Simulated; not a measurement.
C$_{3}$H$_{7}$NO$_{2}$

Input

```
crystal:
  periodic: [false, false, false]
  atoms:
    - { symbol: C, position_ang: [-0.3634, -0.899, 1.0714] }
    - { symbol: C, position_ang: [0.4965, -0.3527, -0.0482] }
    - { symbol: O, position_ang: [-0.25939, 0.61388, -0.74415] }
    - { symbol: "N", position_ang: [1.66552, 0.34041, 0.29741] }
    - { symbol: C, position_ang: [2.77877, -0.24135, 0.81564] }
    - { symbol: O, position_ang: [2.93713, -1.46988, 0.95014] }
    - { symbol: H, position_ang: [0.1322, -1.5981, 1.6759] }
    - { symbol: H, position_ang: [-1.2602, -1.3281, 0.6363] }
    - { symbol: H, position_ang: [-0.7423, -0.0239, 1.7529] }
    - { symbol: H, position_ang: [0.79247, -1.1903, -0.7161] }
    - { symbol: H, position_ang: [-1.03055, 0.09174, -1.12262] }
    - { symbol: H, position_ang: [1.63097, 1.34293, 0.2379] }
    - { symbol: H, position_ang: [3.60745, 0.48274, 1.12075] }
basis:
  gaussian: { orbitals: def2-SVP }
hamiltonian:
  xc: pbe0
  dispersion: d4
relax:
  f_tol: 0.015
  max_steps: 40
output:
  orbitals: {}
```

Run with:

```sh
dft run input.yaml --threads 2 --pin off --max-ram 3072MiB --backend cpu --events-out ev --progress --plain --runs-dir out
```

The fields are those of the relaxed geometry.

The calculation used RKS PBE0-D4/def2-SVP.

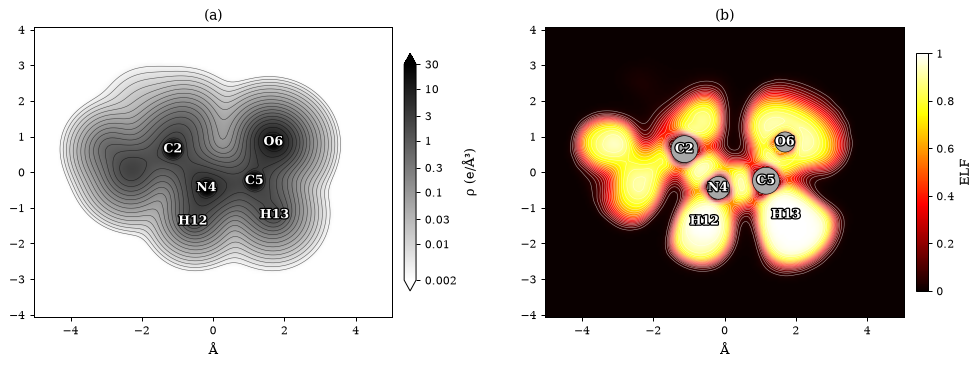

Figure 1. (a) electron density; (b) electron localisation function on the plane of atoms C2, N4 and H12. Grey discs cover the atomic cores in the ELF map.

What does the map show?

The plane passes through C, N, O and H nuclei.
C–O (1.21 Å): ρ at the midpoint is about 3.3 e/Å³; the ELF peaks at about 0.85 between the atoms: a multiple bond.
C–N (1.35 Å): the density is about 2.4 e/Å³ at the midpoint; the ELF peaks at about 0.90 between the atoms: localised, covalent bonding.
C–N (1.44 Å): ρ is about 2 e/Å³ halfway; the ELF peaks at about 0.95 between the atoms; a shared electron pair.
N–H (1.01 Å): ρ at the midpoint is about 2.8 e/Å³; the ELF climbs to about 1 towards the hydrogen, as it does in any bond to H (an ordinary covalent bond to hydrogen).
The ELF also peaks beside O3 and O6, away from the bonds: lone-pair regions.

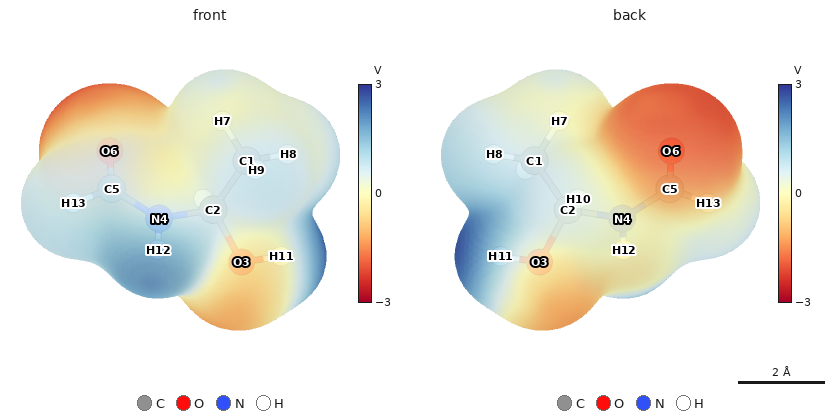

Figure 2. The electrostatic potential painted on the density surface at 0.002 e/bohr³, seen from the front and from behind; the colour scale runs from red (negative) to blue (positive).

Which sites attract a positive test charge, and which a negative one?

A positive charge is drawn to the negative regions and a negative charge to the positive ones. The most negative region (about −2.0 V, or −46 kcal/mol for a unit charge) lies over O6, the most positive (about +2.6 V, or +60 kcal/mol for a unit charge) over H11. O6 is a likely acceptor of a hydrogen bond.

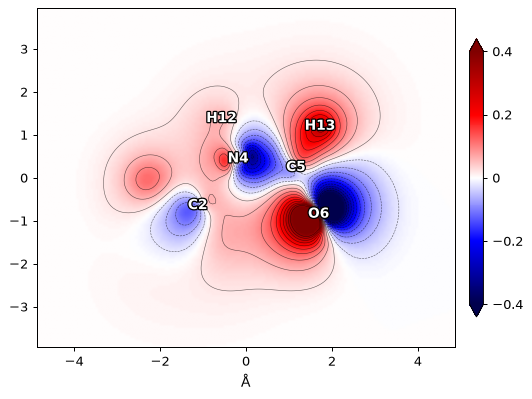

Figure 3. The HOMO−1 on the plane of atoms N4, C5 and O6 (values in Å⁻³ᐟ²; the overall sign is arbitrary).

Where does this orbital lie, and at what energy?

It lies mainly on O6 (about 40 %), N4 (about 30 %) and C5 (about 10 %). Its energy is −7.43 eV.

Timing: the PBE0-D4/def2-SVP relaxation behind this (13 atoms in its input) took 42 s on 2 threads of Arm Neoverse V2, with a peak memory of 0.28 GiB. The host was shared, and the program was a development build.
